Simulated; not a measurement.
# Minibands of GaAs/InP superlattices, part 3 of 5

Aim: gap, minibands and decay constants of GaAs/InP superlattices of several periods. The crystals are GaAs zinc blende(001) and InP zinc blende(001), on a common net of side 4.066 Å (+0.0 % and -3.5 % against typed lattice constants near PBE's). Layer spacings come from each crystal relaxed along the normal on that net, and the joins take bond lengths estimated from both crystals. The stacks are then relaxed. The first steps treat the bulk crystals alone. r2SCAN has lattice constants of its own, so the true strain differs.

r2SCAN DFT, plane waves, PAW files (the session's first sound run).

So far, gap on the k-mesh (eV): step 3 (the bulk crystal and its band edges, strain 0, crystal GaAs zinc blende(001)) 0.724; step 5 (band edges, strain -0.0352, crystal InP zinc blende(001)) 1.07.

**7. Band edges of the superlattice, atomic layers of each crystal 4×8, k-mesh 6×6×2**

The band edges of this cell are searched, off the mesh as well. The next step's energy window follows from its gap.

The input, input.yaml:

```yaml
crystal:
  lattice:
    - [4.066, 0.0, 0.0]
    - [0.0, 4.066, 0.0]
    - [0.0, 0.0, 17.698186062]
  atoms:
    - { symbol: As, position: [0.5, 0.0, -0.0034921507] }
    - { symbol: Ga, position: [0.5, 0.5, 0.0745352445] }
    - { symbol: As, position: [0.0, 0.5, 0.1533150204] }
    - { symbol: Ga, position: [0.0, 0.0, 0.2321001838] }
    - { symbol: P, position: [0.5, 0.0, 0.3047242559] }
    - { symbol: In, position: [0.5, 0.5, 0.3910095778] }
    - { symbol: P, position: [0.0, 0.5, 0.4765495669] }
    - { symbol: In, position: [0.0, 0.0, 0.5621159562] }
    - { symbol: P, position: [0.5, 0.0, 0.6477459362] }
    - { symbol: In, position: [0.5, 0.5, 0.7333195234] }
    - { symbol: P, position: [0.0, 0.5, 0.8190379181] }
    - { symbol: In, position: [0.0, 0.0, 0.9045892961] }
kpoints:
  mp_grid: { grid: [6, 6, 2] }
  band_path: { path: [VBM, CBM], npoints: 24 }
scf:
  occupations: { method: fixed }
  max_iter: 120
hamiltonian:
  xc: r2scan
output:
  eigenvalues: true
  write_potential: true
  write_density: true
  volumetric_format: npy
  elf: true
```

The run is started by

```bash
$ dft run input.yaml --threads 4 --pin off --max-ram 10240MiB --backend cpu --events-out ev --progress --plain --runs-dir out
```

Numbers of over 12 decimals in the logs are rounded to 6 here.

The program printed:

```text
[...]
Crystal: 12 atoms, lattice volume = 292.593 Å³
Basis set: ecut = 500 eV, 7473 PW (Γ), exchange–correlation on 120×120×540 points (64 copies of the dense FFT grid, shifted against one another)
Bands: 77, of which v1, the nominal top of the filled ones, is band 64 counted from 1 (63 counted from 0)
Symmetry: 4 space group operations
[...]
k-points: 32 of 72
[...]
SCF iter   1: F=—  HF=-42798.273478 eV  |F-HF|=—  |Δ(HF+E_count)|=         —  Δρ=7.15e-3  dr2=1.03e-1  dr2_τ=5.39e-2  ethr=1.77e-3  ⟨swp⟩=5.4  Hψ=8934  notcnv=0  defer=309
[...]
SCF iter   8: F=-42798.321141 eV  HF=-42798.321141 eV  |F-HF|=1.73e-8  |Δ(HF+E_count)|=   2.41e-7  Δρ=4.54e-6  dr2=9.14e-8  dr2_τ=4.27e-9  ethr=7.81e-11  ⟨swp⟩=11.6  Hψ=12809  notcnv=0
SCF 1 converged in 8 iterations: F = -42798.321141 eV  dr2 = 9.14e-8
[...]
SCF converged after 8 iterations
Free energy (F): -42798.321141 eV
[...]
Internal energy: -42798.321141 eV  (E = F + TS)
E sigma→0 (E₀):  -42798.321141 eV
Fermi energy:    7.278574 eV
[...]
--- Band table (eV; the first three rows and the last of 32) ---
  k-point 0: bands = [... 60 lower, 6.4593, 7.0138, 7.1920, 7.2786, 8.1618, 8.9708, 9.1639, 9.4636, ... 9 higher]
  k-point 1: bands = [... 60 lower, 6.7557, 6.8184, 6.9952, 7.1522, 8.7858, 9.0495, 9.1891, 9.2473, ... 9 higher]
  k-point 2: bands = [... 60 lower, 6.3459, 6.5024, 6.5597, 7.1981, 9.1421, 9.3695, 9.6384, 9.8056, ... 9 higher]
  k-point 31: bands = [... 60 lower, 4.4370, 4.4659, 4.4815, 4.4923, 9.3444, 9.4102, 9.5183, 9.5614, ... 9 higher]
```

Wall time 2.9 min (4 threads of Arm Neoverse V2, shared host); peak memory 2.1 GiB; 11 min of CPU time.

This step gave:

- gap on the k-mesh: 0.8832 eV
- gap on path: 0.8832 eV, by band count; negative where bands overlap

Levels at VBM (eV): -6.48, -5.08, -5.05, -2.77, -2.65, -2.57, -2.49, -2.17, -2.15, -2.06, -2.01, -1.16, -1.06, -0.90, -0.82, -0.26, -0.09, 0.00, 0.88, 1.69, 1.89, 2.19, 2.43, 2.83, 2.94, 3.10, 3.14, 3.26, 3.40, 4.14, 4.17.

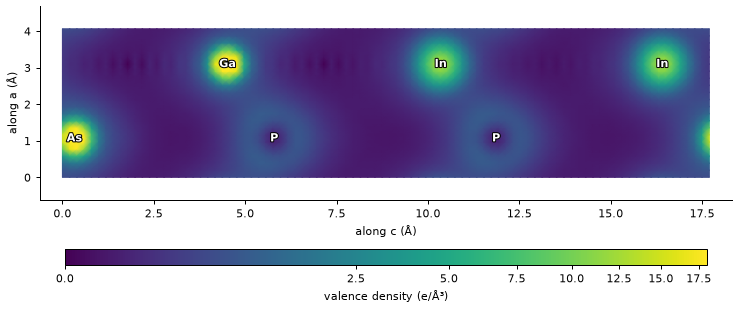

Valence density in the ca plane at fractional y = 0.000, with atoms of As and Ga and P and In within 0.2 Å of it. It is the smooth field of the valence electrons, not physical close to the nuclei. The map starts off the cell's origin, so that atoms lie inside it. The colour scale is stretched toward low values.

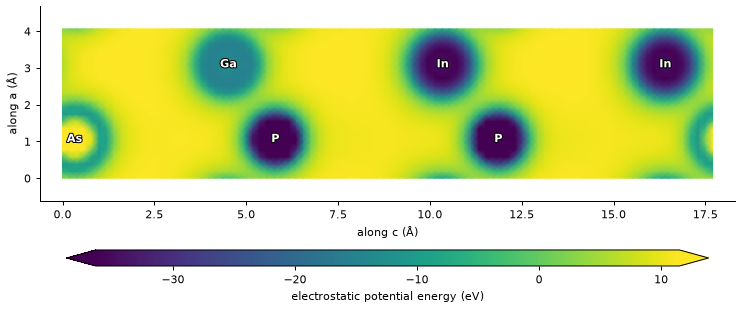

Electrostatic potential energy in the ca plane at fractional y = 0.000, with atoms of As and Ga and P and In within 0.2 Å of it. With pseudopotentials it is smooth inside the atoms' cores, unlike the true potential. The map starts off the cell's origin, so that atoms lie inside it.

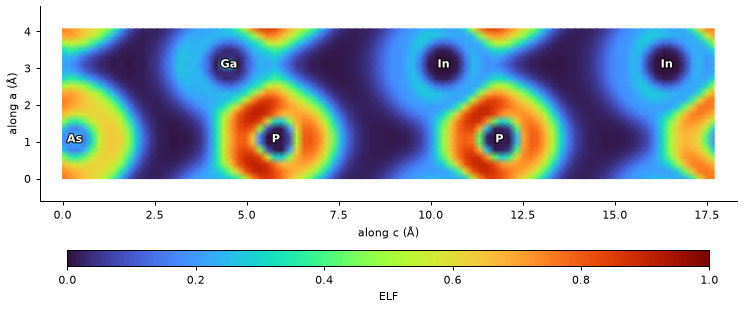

ELF in the ca plane at fractional y = 0.000, with atoms of As and Ga and P and In within 0.2 Å of it. It is the smooth field of the valence electrons, not physical close to the nuclei. The map starts off the cell's origin, so that atoms lie inside it.

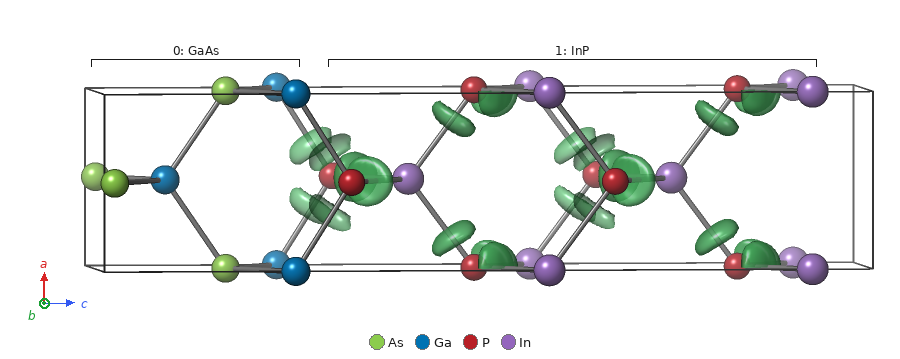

Surface of ELF = 0.83.

The searched edges give 0.883 eV, as on the mesh.

**8. Minibands and complex bands along the stacking, atomic layers of each crystal 4×8, k-mesh 6×6×2**

This step: r2SCAN DFT, plane waves, PAW files; complex bands by layer matching along the plane's normal.

The whole cell is now the period, so open channels are minibands and Im kz is the decay through the stack.

input.yaml: that of step 7 with these lines changed.

```diff
@@ -20,3 +20,2 @@
   mp_grid: { grid: [6, 6, 2] }
-  band_path: { path: [VBM, CBM], npoints: 24 }
 scf:
@@ -28,5 +27,6 @@
   eigenvalues: true
-  write_potential: true
-  write_density: true
-  volumetric_format: npy
-  elf: true
+  transmission:
+    leads: [[0, 0]]
+    kpoints: [[0.0, 0.0], [0.5, 0.0]]
+    e_range: [-1.5, 2.38]
+    de: 0.06
```

The program printed:

```text
[...]
Crystal: 12 atoms, lattice volume = 292.593 Å³
Basis set: ecut = 500 eV, 7473 PW (Γ), exchange–correlation on 120×120×540 points (64 copies of the dense FFT grid, shifted against one another)
Bands: 77, of which v1, the nominal top of the filled ones, is band 64 counted from 1 (63 counted from 0)
Symmetry: 4 space group operations
[...]
k-points: 32 of 72
[...]
SCF iter   1: F=—  HF=-42798.273478 eV  |F-HF|=—  |Δ(HF+E_count)|=         —  Δρ=7.15e-3  dr2=1.03e-1  dr2_τ=5.39e-2  ethr=1.77e-3  ⟨swp⟩=5.4  Hψ=8934  notcnv=0  defer=309
[...]
SCF iter   8: F=-42798.321141 eV  HF=-42798.321141 eV  |F-HF|=1.73e-8  |Δ(HF+E_count)|=   2.41e-7  Δρ=4.54e-6  dr2=9.14e-8  dr2_τ=4.27e-9  ethr=7.81e-11  ⟨swp⟩=11.6  Hψ=12809  notcnv=0
SCF 1 converged in 8 iterations: F = -42798.321141 eV  dr2 = 9.14e-8
[...]
transmission: 24 of 48 steps passed
transmission: 48 of 48 steps passed
SCF converged after 8 iterations
Free energy (F): -42798.321141 eV
[...]
Internal energy: -42798.321141 eV  (E = F + TS)
E sigma→0 (E₀):  -42798.321141 eV
Fermi energy:    7.278574 eV
[...]
--- Band table (eV; the first three rows and the last of 32) ---
  k-point 0: bands = [... 60 lower, 6.4593, 7.0138, 7.1920, 7.2786, 8.1618, 8.9708, 9.1639, 9.4636, ... 9 higher]
  k-point 1: bands = [... 60 lower, 6.7557, 6.8184, 6.9952, 7.1522, 8.7858, 9.0495, 9.1891, 9.2473, ... 9 higher]
  k-point 2: bands = [... 60 lower, 6.3459, 6.5024, 6.5597, 7.1981, 9.1421, 9.3695, 9.6384, 9.8056, ... 9 higher]
  k-point 31: bands = [... 60 lower, 4.4370, 4.4659, 4.4815, 4.4923, 9.3444, 9.4102, 9.5183, 9.5614, ... 9 higher]
--- Transmission ---
  basis      : 177 plane waves across, 24 finite elements along
  points     : 2, as listed
  energies   : 65 from -1.500000 to 2.340000 eV about the Fermi level, 0.060000 eV apart; the leads are filled to 0.441621 eV, and channels, transmission and decay are at 0.420000 eV
  crystal 0  : P4In4As2Ga2, at the sites [0, 0], period 17.6982 Å: whole cells are its period
    offset         : up to 0.0000 Å between an atom of the period and one for which it stands
    channels       : 0.000000e0 a spin
    conductance    : none, the energies end too early or step too widely for 300 K: set another output.transmission.e_range or a lower de, or, where they end at an eighth of basis.ecutwfc, a higher one
    slowest decay  : 0.0729 /Å at (0.0000, 0.0000)
```

The job ended after 56 s (4 threads; peak memory 1.7 GiB).

This step gave:

```
decay constant at the filling level, zone centre          : 0.07293 Å⁻¹
decay constant at the filling level, slowest listed point : 0.0729 Å⁻¹
```

Lower lead, k parallel (0, 0); values up to 1.018 1/Å, a degenerate pair printed once or twice; energies at which all values exceed this have no row. The Im kz of the slowest decaying states by energy, zero at the highest filled level on the SCF mesh:

```csv
energy (eV),decay 1 (Å⁻¹),decay 2 (Å⁻¹),decay 3 (Å⁻¹),decay 4 (Å⁻¹)
-1.500,0.933,-,-,-
-1.020,0.0198,0.0485,0.864,-
-0.480,0.0415,0.781,-,-
0.000,0.00349,0.0622,0.0950,0.701
0.480,0.0711,0.211,0.219,0.611
1.020,0.270,0.273,0.489,-
1.500,0.292,0.295,0.332,-
1.980,0.126,0.230,0.296,0.298
```

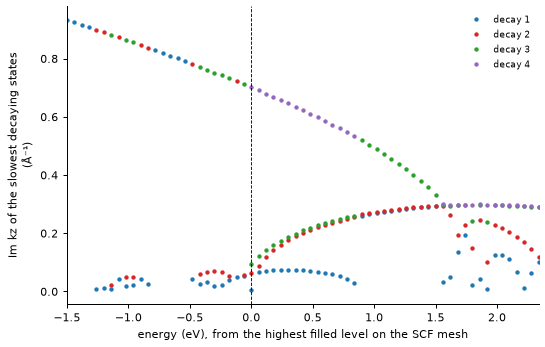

Im kz of the slowest decaying states, plotted against energy.

Lower lead, k parallel (0, 0). The Re kz of states that move upwards by energy, zero at the highest filled level on the SCF mesh:

```csv
energy (eV),channel 1 (Å⁻¹),channel 2 (Å⁻¹),channel 3 (Å⁻¹)
-1.380,-0.109,-0.102,0.157
-1.200,-0.0556,-0.0356,-
-1.020,-0.156,-,-
-0.780,-0.119,0.0366,0.0529
-0.600,-0.0905,0.109,0.114
-0.420,-0.0577,-,-
-0.180,-0.104,-,-
0.000,-,-,-
0.180,-,-,-
0.420,-,-,-
0.600,-,-,-
0.780,-,-,-
1.020,0.0557,-,-
1.200,0.0923,-,-
1.380,0.128,-,-
1.620,-,-,-
1.800,-,-,-
1.980,-0.170,-,-
2.220,-,-,-
```

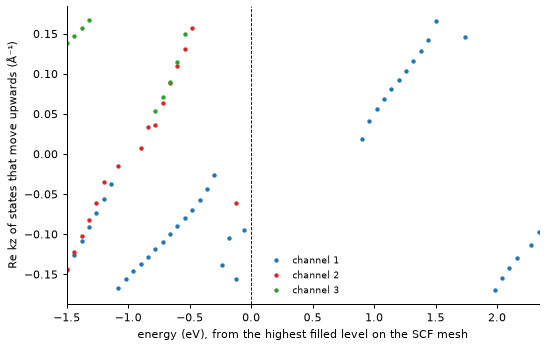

Re kz of states that move upwards, plotted against energy.

Lower lead, k parallel (0.5, 0); values up to 1.018 1/Å, a degenerate pair printed once or twice; energies at which all values exceed this have no row. Table of Im kz of the slowest decaying states by energy, zero at the highest filled level on the SCF mesh:

```csv
energy (eV),decay 1 (Å⁻¹),decay 2 (Å⁻¹),decay 3 (Å⁻¹),decay 4 (Å⁻¹)
-1.500,0.570,0.575,-,-
-1.020,0.103,0.104,0.317,0.352
-0.480,0.161,0.162,0.608,0.611
0.000,0.177,0.177,0.658,0.660
0.480,0.170,0.171,0.672,0.674
1.020,0.133,0.134,0.667,0.669
1.500,0.650,0.652,0.776,0.780
1.980,0.0250,0.0300,0.624,0.625
```

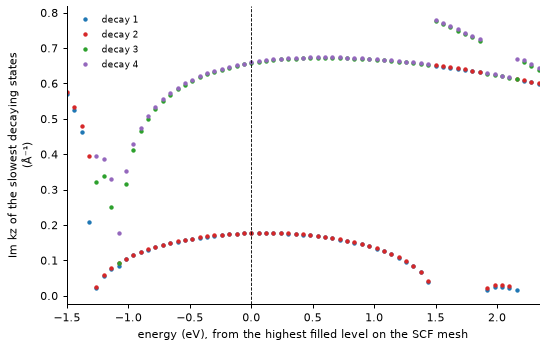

Im kz of the slowest decaying states, plotted against energy.

At the listed wavevectors the last open channel is at -0.06 eV and the next at +0.90 eV on the grid. At +0.42 eV, the grid energy nearest the filling level (the middle of the gap on the SCF mesh), the slowest state at the listed wavevectors decays with κ = 0.0729 Å⁻¹, its amplitude falling by e over 14 Å.

**9. Relaxing the interfaces, stack GaAs 2 / InP 2, atomic layers of each crystal 2×2**

This step: r2SCAN DFT, plane waves, PAW files.

System of this step: GaAs (2) / InP (2). The cell holds 4 atoms: 1 As, 1 Ga, 1 P and 1 In. Its edges and angles: a = 4.066 Å, b = 4.066 Å, c = 5.796 Å, α = 90.0°, β = 90.0°, γ = 90.0°. Regions: 0: GaAs, 2 atoms (1 As and 1 Ga); 1: InP, 2 atoms (1 P and 1 In). The structure's axis is c.

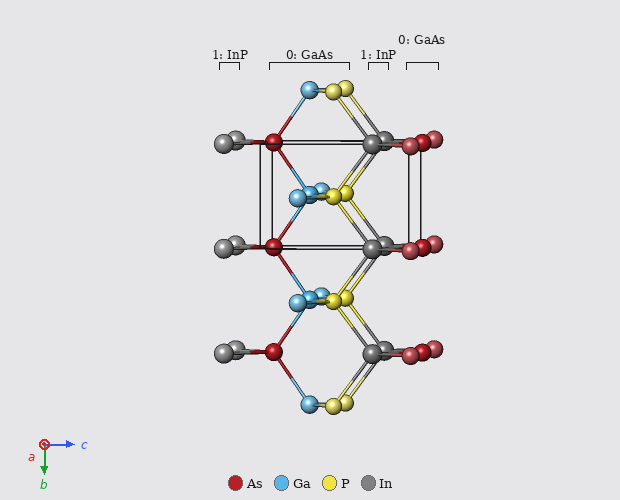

The cell of this step (arsenic red, gallium blue, phosphorus yellow, indium grey). 1×2×1 cells are drawn. Some periodic images of atoms are drawn too.

The stack is relaxed at a fixed cell, since the spacings at the joins were only estimated. The total length stays as laid.

The input, input.yaml:

```yaml
crystal:
  lattice:
    - [4.066, 0.0, 0.0]
    - [0.0, 4.066, 0.0]
    - [0.0, 0.0, 5.7964030338]
  atoms:
    - { symbol: As, position: [0.5, 0.0, 0.0] }
    - { symbol: Ga, position: [0.5, 0.5, 0.2410686675] }
    - { symbol: P, position: [0.0, 0.5, 0.4416629761] }
    - { symbol: In, position: [0.0, 0.0, 0.7035242449] }
kpoints:
  mp_grid: { grid: [6, 6, 4] }
scf:
  occupations: { method: fixed }
  max_iter: 120
hamiltonian:
  xc: r2scan
output:
  eigenvalues: false
  forces: true
relax:
  f_tol: 0.02
  max_steps: 40
```

The program printed:

```text
[...]
Crystal: 4 atoms, lattice volume = 95.828 Å³
Basis set: ecut = 500 eV, 2461 PW (Γ), exchange–correlation on 120×120×180 points (64 copies of the dense FFT grid, shifted against one another)
Bands: 28, of which v1, the nominal top of the filled ones, is band 23 counted from 1 (22 counted from 0)
Symmetry: 4 space group operations
[...]
k-points: 48 of 144 (time reversal used)
[...]
SCF iter   1: F=—  HF=-15027.335776 eV  |F-HF|=—  |Δ(HF+E_count)|=         —  Δρ=7.68e-3  dr2=3.93e-2  dr2_τ=1.54e-2  ethr=1.77e-3  ⟨swp⟩=5.2  Hψ=5206  notcnv=0  defer=136
[...]
SCF iter   6: F=-15027.349620 eV  HF=-15027.349620 eV  |F-HF|=6.77e-7  |Δ(HF+E_count)|=   3.24e-6  Δρ=4.40e-5  dr2=2.49e-6  dr2_τ=3.84e-8  ethr=2.17e-8  ⟨swp⟩=5.0  Hψ=4921  notcnv=0
SCF 1 converged in 6 iterations: F = -15027.349620 eV  dr2 = 2.49e-6
[...]
relax step   1: F+E_penalty+E_count = -15027.34962032 eV  Δ(F+E_penalty+E_count) = +0.000e0 eV  max|allowed force component| = 9.531e-1 eV/Å  Δτ_max = 0.0000 Å  (6 SCF iters, dr2 threshold 1.00e-5 eV, accepted)
[...]
SCF iter   6: F=-15027.393362 eV  HF=-15027.393362 eV  |F-HF|=2.76e-7  |Δ(HF+E_count)|=   8.48e-6  Δρ=5.73e-5  dr2=3.33e-6  dr2_τ=1.36e-7  ethr=5.95e-8  ⟨swp⟩=4.3  Hψ=4563  notcnv=0
SCF 2 converged in 6 iterations: F = -15027.393362 eV  dr2 = 3.33e-6
relax step   2: F+E_penalty+E_count = -15027.39336189 eV  Δ(F+E_penalty+E_count) = -4.374e-2 eV  max|allowed force component| = 9.347e-1 eV/Å  Δτ_max = 0.1141 Å  (6 SCF iters, dr2 threshold 5.68e-5 eV, accepted)
SCF iter   1: F=—  HF=-15027.373345 eV  |F-HF|=—  |Δ(HF+E_count)|=         —  Δρ=3.68e-3  dr2=8.05e-3  dr2_τ=6.40e-2  ethr=1.43e-4  ⟨swp⟩=5.5  Hψ=3710  notcnv=0  defer=96
[...]
SCF iter   5: F=-15027.433332 eV  HF=-15027.433330 eV  |F-HF|=2.11e-6  |Δ(HF+E_count)|=   1.16e-5  Δρ=6.81e-5  dr2=4.22e-6  dr2_τ=8.08e-8  ethr=6.14e-8  ⟨swp⟩=4.8  Hψ=4850  notcnv=0
SCF 3 converged in 5 iterations: F = -15027.433332 eV  dr2 = 4.22e-6
relax step   3: F+E_penalty+E_count = -15027.43333172 eV  Δ(F+E_penalty+E_count) = -3.997e-2 eV  max|allowed force component| = 1.465e-1 eV/Å  Δτ_max = 0.0500 Å  (5 SCF iters, dr2 threshold 5.46e-5 eV, accepted)
[...]
relax step   4: F+E_penalty+E_count = -15027.43471145 eV  Δ(F+E_penalty+E_count) = -1.380e-3 eV  max|allowed force component| = 6.417e-2 eV/Å  Δτ_max = 0.0128 Å  (4 SCF iters, dr2 threshold 1.34e-6 eV, accepted)
SCF iter   1: F=—  HF=-15027.434697 eV  |F-HF|=—  |Δ(HF+E_count)|=         —  Δρ=3.71e-4  dr2=6.37e-5  dr2_τ=2.00e-4  ethr=1.56e-6  ⟨swp⟩=3.5  Hψ=3150  notcnv=0  defer=96
[...]
SCF iter   5: F=-15027.434977 eV  HF=-15027.434977 eV  |F-HF|=6.36e-9  |Δ(HF+E_count)|=   7.81e-8  Δρ=5.99e-6  dr2=4.24e-8  dr2_τ=9.33e-10  ethr=2.17e-10  ⟨swp⟩=5.0  Hψ=5081  notcnv=0
SCF 5 converged in 5 iterations: F = -15027.434977 eV  dr2 = 4.24e-8
relax step   5: F+E_penalty+E_count = -15027.43497721 eV  Δ(F+E_penalty+E_count) = -2.658e-4 eV  max|allowed force component| = 9.718e-3 eV/Å  Δτ_max = 0.0047 Å  (5 SCF iters, accepted)
[...]
SCF iter   2: F=-15027.434977 eV  HF=-15027.434977 eV  |F-HF|=4.72e-9  |Δ(HF+E_count)|=   1.84e-9  Δρ=3.37e-6  dr2=1.59e-8  dr2_τ=1.68e-10  ethr=9.22e-11  ⟨swp⟩=4.0  Hψ=4163  notcnv=0
SCF 6 converged in 2 iterations: F = -15027.434977 eV  dr2 = 1.59e-8
SCF converged after 2 iterations
Free energy (F): -15027.434977 eV
[...]
Internal energy: -15027.434977 eV  (E = F + TS)
E sigma→0 (E₀):  -15027.434977 eV
Fermi energy:    7.435924 eV
[...]
--- Forces (eV/Å), atoms counted from 1 ---
  atom   1  As     0.00000000     0.00000000     0.00405863
  atom   2  Ga     0.00000000     0.00000000    -0.00243804
  atom   3  P     -0.00000000     0.00000000    -0.00972214
  atom   4  In    -0.00000000     0.00000000     0.00808384
  max |Σ_I F_I| component: 1.77e-5 eV/Å
--- Relaxed structure (5 steps of the walk, 5 accepted, 0 SCFs on fresh bases) ---
  F+E_penalty+E_count = -15027.43497721 eV   max|allowed force component| = 9.718e-3 eV/Å
  atoms:
    - { symbol: As, position: [0.500000, 0.0, -0.00762234] }
    - { symbol: Ga, position: [0.500000, 0.500000, 0.229532] }
    - { symbol: P, position: [2.2363060463732033e-18, 0.500000, 0.451083] }
    - { symbol: In, position: [2.3122846808930747e-18, 0.0, 0.713264] }
[...]
```

Wall time 24 s (4 threads); peak memory 0.58 GiB; 92 s of CPU time.

The steps of the relaxation:

```csv
step,energy less that of the first step (eV),largest force component (eV/Å)
1,0.0000,0.9531
2,-0.0437,0.9347
3,-0.0837,0.1465
4,-0.0851,0.0642
5,-0.0854,0.0097
```

Forces are held to the 4 operations that the run works with; a distortion that breaks them can't arise in this run.

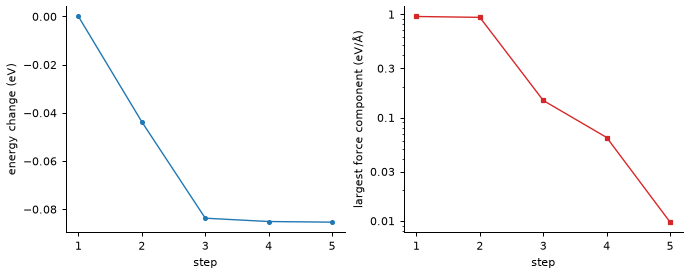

Energy and largest force along the relaxation.

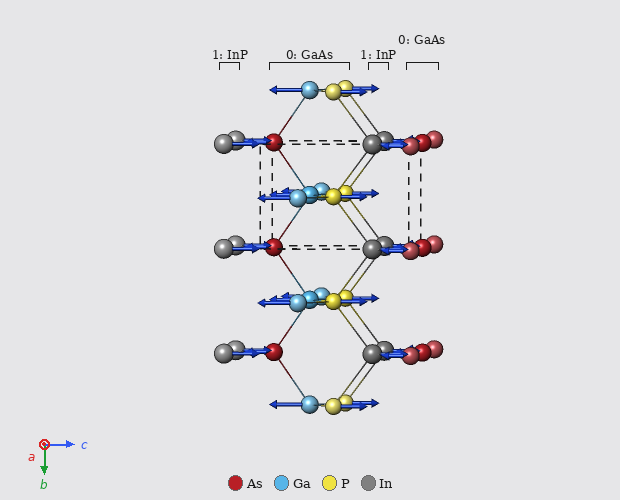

Displacements in the relaxation, exaggerated; the longest in the cell stands for 0.07 Å. 1×2×1 cells are drawn. Some periodic images of atoms are drawn too.

The atoms that moved most (Å):

```csv
atom,dx,dy,dz,length
Ga2,0.000,0.000,-0.067,0.067
In4,0.000,0.000,0.056,0.056
P3,0.000,0.000,0.055,0.055
As1,0.000,0.000,-0.044,0.044
```

The relaxed structure:

```xyz
4
Lattice="4.0660 0.0000 0.0000 0.0000 4.0660 0.0000 0.0000 0.0000 5.7964" Properties=species:S:1:pos:R:3 pbc="T T T"
As    2.0330    0.0000   -0.0442
Ga    2.0330    2.0330    1.3305
P     0.0000    2.0330    2.6147
In    0.0000    0.0000    4.1344
```

Numbers from this step:

```
free energy  : -15027.4350 eV
Fermi energy : 7.436 eV
```

The largest force component on a free atom ends at 0.0097 eV/Å.

[end of part 3 of 5]

[Logs are printed without paths, hosts, clocks, repeated set-up lines and the standing remarks that a program may print on its own settings, such as how far it seeks lower states.]

[Hosts, paths, dates, database ids (printed as entryN), source tags and the programs' standing remarks are cut or masked in the printed files.]
